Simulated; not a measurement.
**A series on the Cu3Au structure: Hf3Cd, Ta3Cd, CdW3, CdRe3, CdOs3: table of relaxed lattice constants and trends from a Python script**

The task is a table of relaxed lattice constants and trends, for a series on the Cu3Au structure: Hf3Cd, Ta3Cd, CdW3, CdRe3, CdOs3.

Program: an electronic-structure code through its Python package. Level of theory: DFT r2SCAN+D3(BJ) with three-body term, plane waves, PAW. These are calculated values, not measurements.

### 1 The system

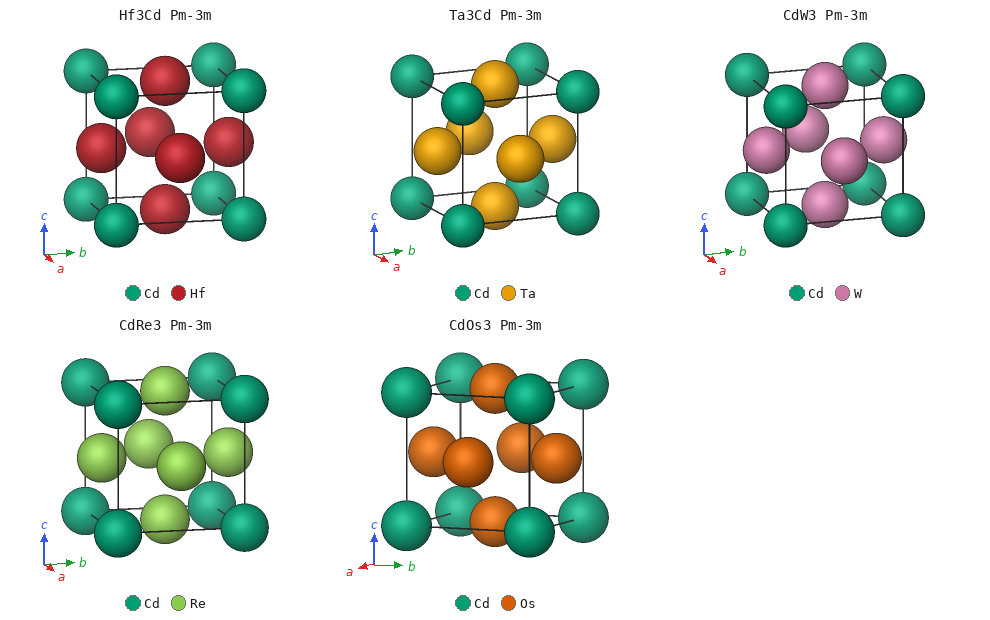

The starting structures, one conventional cell each, each at its own scale.

The script holds or builds the structure itself.

### 2 The code

series_hf3cd.py reads:

```python
"""A chemical series on the Cu3Au structure: relaxed cells and their trends."""

import warnings

import dft as az
import matplotlib.pyplot as plt
import numpy as np
from tabulate import tabulate


def cu3au(a_site, b_site, a):
    return (
        az.Lattice.cubic(a)
        .space_group(221)
        .atom(a_site, (0, 0, 0))
        .atom(b_site, (0, 0.5, 0.5))
    )


def compute(name, crystal, relax=True):
    calc = crystal.calculation()
    calc = calc.functional("r2scan", dispersion="d3bjatm").basis(24 * az.Ha)
    calc = calc.kpoints(spacing=0.27)
    calc = calc.occupations("cold", width=0.1)
    calc = calc.stress()
    calc = calc.band_table()
    if relax:
        calc = calc.relax(force_tolerance=0.01, max_steps=40, cell=True)
    return calc.run(threads=1)

def bulk_modulus(name, outcome, step=0.02):
    # B = -V dP/dV from the pressures of two uniformly scaled cells, atoms held at their fractions
    pressure = []
    for factor in (1 - step, 1.0, 1 + step):
        cell = az.Crystal(lattice=az.Lattice.of(outcome.lattice.cell_ang * factor ** (1 / 3)))
        for site in outcome.report["lattice"]["sites"]:
            cell = cell.atom(site["symbol"], site["position_frac"])
        pressure.append(np.trace(compute(name, cell, relax=False).report["stress_gpa"]) / 3)
    slope, bend = (pressure[0] - pressure[2]) / (2 * step), abs(pressure[0] + pressure[2] - 2 * pressure[1])
    # a jump of mesh or basis between the cells shows as a kink: no modulus then
    return float(slope) if bend < 12 * step**2 * abs(slope) + 0.15 and abs(pressure[1]) < 1.5 else float("nan")


def volume_per_atom(outcome):
    return abs(np.linalg.det(outcome.lattice.cell_ang)) / len(outcome.lattice.sites)

# rough a for each member; the cell is relaxed
warnings.simplefilter("ignore", az.DeckWarning)

phases = {}
phases["Hf3Cd"] = cu3au("Cd", "Hf", 4.57)
phases["Ta3Cd"] = cu3au("Cd", "Ta", 4.5)
phases["CdW3"] = cu3au("Cd", "W", 4.38)
phases["CdRe3"] = cu3au("Cd", "Re", 4.23)
phases["CdOs3"] = cu3au("Cd", "Os", 4.13)

done = {}
for name, crystal in phases.items():
    done[name] = compute(name, crystal)
    print(f"{name}: {done[name].report['energy_sigma0_ev']:.4f} eV, {len(done[name].lattice.sites)} atoms")

rows = [(name, float(np.linalg.norm(o.lattice.cell_ang[0])), volume_per_atom(o), bulk_modulus(name, o)) for name, o in done.items()]
print(tabulate(rows, headers=["compound", "a (A)", "V (A^3/atom)", "B (GPa)"], floatfmt=".4f", tablefmt="plain"))
plt.figure(figsize=(4.5, 3))
plt.bar([row[0] for row in rows], [row[1] for row in rows])
plt.ylabel("a (A)")
plt.tight_layout()
plt.savefig("series.png", dpi=100)
```

### 3 The calls as engine input

The engine receives this input (first run):

```yaml
crystal:
  lattice:
    bravais: cubic
    a: 4.57
  space_group: 221
  atoms:
    - { symbol: Cd, position: [0.0, 0.0, 0.0] }
    - { symbol: Hf, position: [0.0, 0.5, 0.5] }
basis:
  ecutwfc: 653.073269903712
kpoints:
  mp_grid:
    kspacing: 0.27
hamiltonian:
  xc: r2scan
  dispersion: d3bjatm
scf:
  occupations:
    method: cold
    width: 0.1
relax:
  f_tol: 0.01
  max_steps: 40
  cell: {}
output:
  stress: true
  eigenvalues: true
```

### 4 Running it

On the command line:

```sh
$ python series_hf3cd.py
```

The log of the run:

```text
Hf3Cd: -55468.0613 eV, 4 atoms
Ta3Cd: -38101.0011 eV, 4 atoms
CdW3: -39458.5947 eV, 4 atoms
CdRe3: -40908.4762 eV, 4 atoms
CdOs3: -42458.2276 eV, 4 atoms
compound      a (A)    V (A^3/atom)    B (GPa)
Hf3Cd        4.3851         21.0798   108.6806
Ta3Cd        4.1666         18.0840   179.8184
CdW3         4.0241         16.2913   254.2552
CdRe3        3.9497         15.4037   291.5882
CdOs3        3.9232         15.0955   292.9109
```

Run time: 7.7 min. Hardware: 1 thread of Arm Neoverse V2, shared host; peak memory 0.91 GiB.

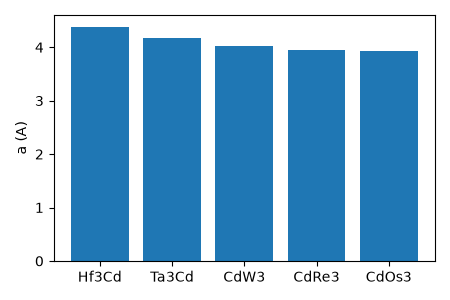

series.png, as the script drew it.

Lines on the test bed's own set-up are left out of the output.

### 5 The engine's runs

The 20 runs, in the order started:

```csv
run,kind of run,system,energy (eV/atom),final volume (Å³/atom),pressure (GPa),SCF cycles in all,CPU time (s)
1,relaxation,Hf3Cd (4 atoms),-13867.0153,21.08,-0.02,37,95
2,relaxation,Ta3Cd (4 atoms),-9525.2503,18.08,-0.01,37,62
3,relaxation,CdW3 (4 atoms),-9864.6487,16.29,-0.01,37,62
4,relaxation,CdRe3 (4 atoms),-10227.1190,15.40,0.01,36,52
5,relaxation,CdOs3 (4 atoms),-10614.5569,15.10,0.01,29,43
6,single point,Hf3Cd (4 atoms),-13867.0123,20.66,2.25,8,16
7,single point,Hf3Cd (4 atoms),-13867.0153,21.08,-0.02,8,16
8,single point,Hf3Cd (4 atoms),-13867.0126,21.50,-2.09,8,16
9,single point,Ta3Cd (4 atoms),-9525.2461,17.72,3.79,6,7.5
10,single point,Ta3Cd (4 atoms),-9525.2503,18.08,-0.01,6,7.4
11,single point,Ta3Cd (4 atoms),-9525.2463,18.45,-3.40,7,7.6
12,single point,CdW3 (4 atoms),-9864.6433,15.97,5.34,6,7.7
13,single point,CdW3 (4 atoms),-9864.6487,16.29,-0.01,7,7.7
14,single point,CdW3 (4 atoms),-9864.6437,16.62,-4.83,7,8
15,single point,CdRe3 (4 atoms),-10227.1132,15.10,6.17,7,7.9
16,single point,CdRe3 (4 atoms),-10227.1190,15.40,0.01,7,7.8
17,single point,CdRe3 (4 atoms),-10227.1137,15.71,-5.49,7,7.9
18,single point,CdOs3 (4 atoms),-10614.5511,14.79,6.21,7,8
19,single point,CdOs3 (4 atoms),-10614.5569,15.10,0.01,7,7.9
20,single point,CdOs3 (4 atoms),-10614.5516,15.40,-5.51,7,8
```

Energies are extrapolated to zero smearing width, as in the script. Totals carry meaning only in balanced differences at one level of theory.

### 6 How the relaxation of run 1 went

The steps of the relaxation:

| step | E - E(step 1) (eV/cell) | largest force component (eV/Å) | pressure (GPa) | volume (Å³) |
| --- | --- | --- | --- | --- |
| 1 | 0.0000 | 0.0000 | -10.60 | 95.44 |
| 2 | -0.3908 | 0.0000 | 2.94 | 82.15 |
| 3 | -0.4091 | 0.0000 | -0.52 | 84.71 |
| 4 | -0.4098 | 0.0000 | -0.02 | 84.32 |
| 5 | -0.4083 | 0.0000 | -0.02 | 84.32 |

Step 1 is the start. Step 5 repeats the geometry before it on a plane-wave basis chosen anew for that cell, so its energy need not be comparable with the rows above.

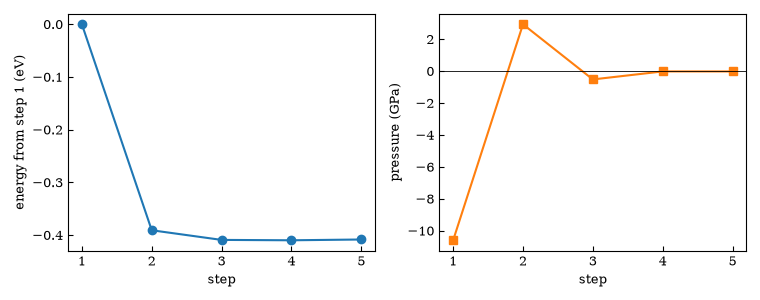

Energy and pressure along the relaxation.

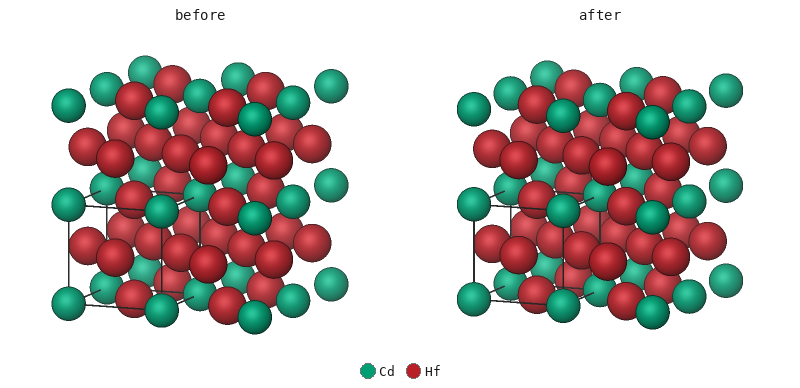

Before and after, at one scale.

|  | before | after | change |
| --- | --- | --- | --- |
| a (Å) | 4.570 | 4.385 | -4.0 % |
| b (Å) | 4.570 | 4.385 | -4.0 % |
| c (Å) | 4.570 | 4.385 | -4.0 % |
| volume (Å³/atom) | 23.86 | 21.08 | -11.7 % |
| shortest distance (Å) | 3.231 | 3.101 | -4.0 % |
| space group (0.01 Å) | Pm-3m | Pm-3m | same |

Forces and stress were held to the start's 48 operations: a distortion of lower symmetry was not tested.

### 7 Path of the relaxation of run 4

Step by step:

```csv
step,E - E(step 1) (eV/cell),largest force component (eV/Å),pressure (GPa),volume (Å³)
1,0.0000,0.0000,-36.65,75.69
2,-1.8020,0.0000,-14.24,65.15
3,-1.9213,0.0000,8.94,59.87
4,-1.9678,0.0000,-0.87,61.80
5,-1.9683,0.0000,0.00,61.61
6,-1.9653,0.0000,0.01,61.61
```

Step 1 is the start. Step 6 repeats the geometry before it on a plane-wave basis chosen anew for that cell, so its energy need not be comparable with the rows above.

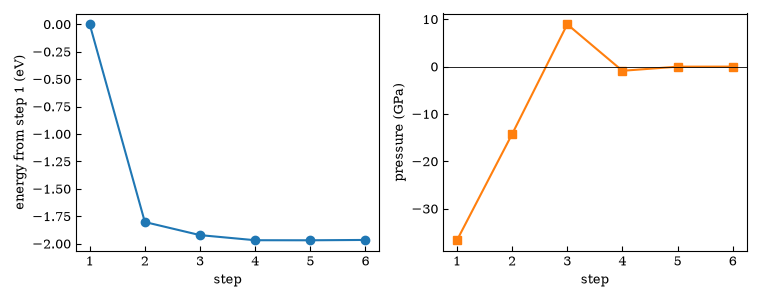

Energy and pressure along the relaxation.

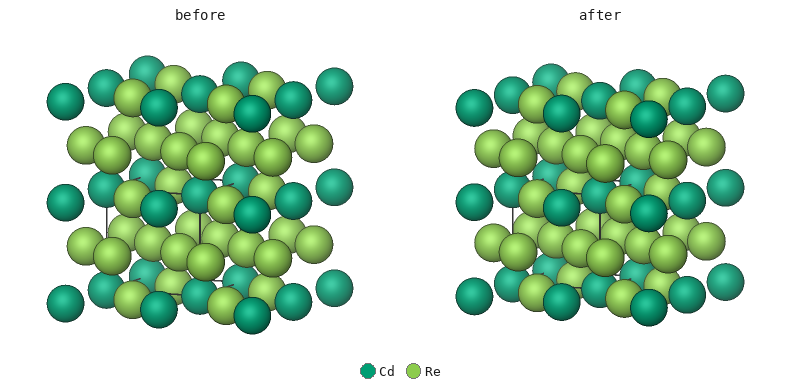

The structure before (left) and after (right) the relaxation, drawn at the same scale.

|  | before | after | change |
| --- | --- | --- | --- |
| a (Å) | 4.230 | 3.950 | -6.6 % |
| b (Å) | 4.230 | 3.950 | -6.6 % |
| c (Å) | 4.230 | 3.950 | -6.6 % |
| volume (Å³/atom) | 18.92 | 15.40 | -18.6 % |
| shortest distance (Å) | 2.991 | 2.793 | -6.6 % |
| space group (0.01 Å) | Pm-3m | Pm-3m | same |

The run keeps the 48 symmetry operations of the start, so it could not have lowered the symmetry.

### 8 Outcome

| quantity | value |
| --- | --- |
| runs compared | 20 |
| Hf3Cd (run 1): relaxed volume, space group | 21.08 Å³/atom, Pm-3m |
| Ta3Cd (run 2): relaxed volume, space group | 18.08 Å³/atom, Pm-3m |
| CdW3 (run 3): relaxed volume, space group | 16.29 Å³/atom, Pm-3m |
| CdRe3 (run 4): relaxed volume, space group | 15.40 Å³/atom, Pm-3m |
| CdOs3 (run 5): relaxed volume, space group | 15.10 Å³/atom, Pm-3m |

What this shows: From smallest to largest: CdOs3 (15.10 Å³), CdRe3 (15.40 Å³), CdW3 (16.29 Å³), Ta3Cd (18.08 Å³) and Hf3Cd (21.08 Å³). The largest is 40 % above the smallest. In run 1, the volume shrank by 11.7 % over 3 moves, and the space group stayed Pm-3m. In run 4, over 4 moves the cell shrank by 18.6 % in volume, and the space group stayed Pm-3m. Reading the output:
- For the metals among these cells the mesh is coarse, so their volumes and pressures are rough.
- The bulk modulus is taken at fixed shape and positions, an upper value where these are free.
- Pressure is positive in compression.
- Spin-orbit coupling, which matters for elements this heavy, is left out.
- The cells are built on a prototype by substitution; a member may or may not take this structure in nature. Whether this is the phase that is stable at ambient conditions was not tested.
